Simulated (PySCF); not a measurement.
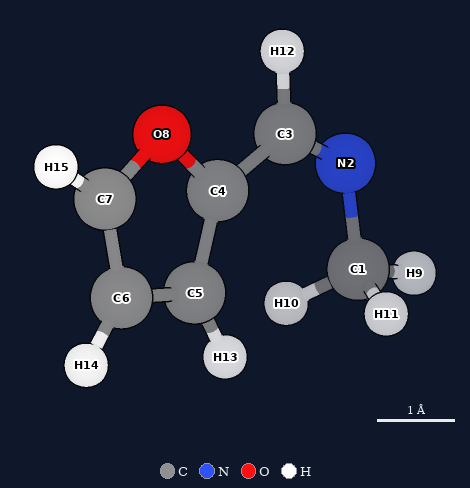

Figure 1. The structure (ball-and-stick view, seen at a tilt; atoms are numbered from 1 in the order of the input).

## C6H7NO: excited-state calculation

System: C6H7NO.
Method: TDDFT PBE0/pcSseg-0, vertical, gas phase, core orbitals frozen in the response (PySCF 2.14.0).

The geometry comes from this level: GFN2-xTB. It belongs to a series of runs on one base structure; here: PBE0/pcSseg-0; 1 states.

**Input file**
```
{"job": {"kind": "uv", "xc": "PBE0", "basis": "pcSseg-0", "nstates": 1, "ntriplets": 2, "tda": false}, "charge": 0, "multiplicity": 1}
C      2.367647     0.320669    -0.605130
N      1.529366    -0.190239    -1.649162
C      0.294473    -0.405684    -1.488887
C     -0.558646    -0.224192    -0.332593
C     -0.368534     0.222834     0.957418
C     -1.624484     0.153297     1.594176
C     -2.492501    -0.326845     0.658810
O     -1.866288    -0.555847    -0.497019
H      3.375839     0.408780    -1.009434
H      2.388079    -0.349953     0.258534
H      2.033238     1.305239    -0.266120
H     -0.232214    -0.794203    -2.356048
H      0.541992     0.559506     1.405813
H     -1.849127     0.422498     2.605725
H     -3.543253    -0.537871     0.702006
```

The first line tells a small driver script what to run in PySCF; the rest is the geometry in Å.

Launch command:
```bash
OMP_NUM_THREADS=1 python <driver script> task.json out
```

**What the program printed**
```
coarse grid: 13008 points
cycle   1  E = -361.5176175172  dE =  1.505e+00  |g| = 4.159e-01  |ddm| = 4.255e+00
cycle   2  E = -361.4653006773  dE =  5.232e-02  |g| = 6.666e-01  |ddm| = 1.358e+00
cycle   3  E = -361.5604720775  dE = -9.517e-02  |g| = 8.816e-02  |ddm| = 7.910e-01
cycle   4  E = -361.5616419601  dE = -1.170e-03  |g| = 5.272e-02  |ddm| = 1.248e-01
cycle   5  E = -361.5622247803  dE = -5.828e-04  |g| = 9.245e-03  |ddm| = 6.191e-02
cycle   6  E = -361.5622417496  dE = -1.697e-05  |g| = 2.954e-03  |ddm| = 1.091e-02
cycle   7  E = -361.5622432840  dE = -1.534e-06  |g| = 1.671e-03  |ddm| = 5.302e-03
final grid: 127056 points
cycle   8  E = -361.5122374008  dE = -3.379e-05  |g| = 7.598e-03  |ddm| = 3.362e-02
cycle   9  E = -361.5122157008  dE =  2.170e-05  |g| = 1.272e-02  |ddm| = 1.869e-02
cycle  10  E = -361.5122495481  dE = -3.385e-05  |g| = 1.516e-03  |ddm| = 1.280e-02
cycle  11  E = -361.5122500958  dE = -5.477e-07  |g| = 2.330e-04  |ddm| = 1.834e-03
cycle  12  E = -361.5122501032  dE = -7.344e-09  |g| = 1.414e-04  |ddm| = 3.661e-04
cycle  13  E = -361.5122501072  dE = -4.019e-09  |g| = 4.293e-05  |ddm| = 1.978e-04
cycle  14  E = -361.5122501076  dE = -4.586e-10  |g| = 6.343e-06  |ddm| = 5.009e-05
```

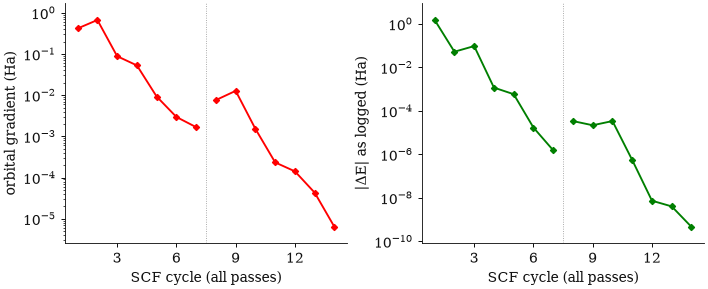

Figure 2. Convergence of the self-consistent field: orbital gradient and size of the energy change against the SCF cycle. The dotted line marks the change from a coarse to the final integration grid. The first 7 cycles use a coarse grid, the final grid takes over at cycle 8, and the field converges after 14 cycles in all.

```
converged SCF energy = -361.5122501076

Static polarisability (au): isotropic 65.857, principal 33.997 63.412 100.161

Singlet excitations
state   eV       nm        f      main configurations
  1   3.8071    325.7   0.00083   H->L 0.98

Triplet excitations (Tamm-Dancoff, eV): 3.0072 3.3027
```

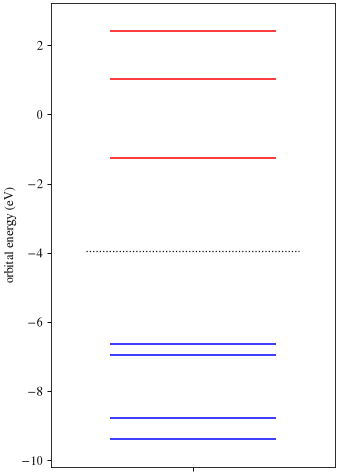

Figure 3. Orbital energies near the frontier; the dotted line parts filled from empty levels, and levels within 0.02 eV of each other stand side by side. Highest filled −6.65 eV, lowest empty −1.26 eV, 5.39 eV apart.

**Summary**

```json
{"quantity": "outcome", "value": "converged"}
{"quantity": "total energy", "value": "−361.512250 hartree"}
{"quantity": "HOMO", "value": "−6.65 eV"}
{"quantity": "LUMO", "value": "−1.26 eV"}
{"quantity": "dipole moment", "value": "3.41 D"}
{"quantity": "mean polarisability", "value": "65.86 a.u."}
{"quantity": "lowest singlet excitation", "value": "3.81 eV"}
{"quantity": "hardware", "value": "1 CPU thread, shared host"}
{"quantity": "wall time", "value": "7.5 s"}
{"quantity": "peak memory", "value": "0.54 GiB"}
```

**Notes**

Settings chosen away from the usual ones: PBE0/pcSseg-0; 1 states.

Hardware used: one thread of Arm Neoverse V1. The machine was shared with other jobs.
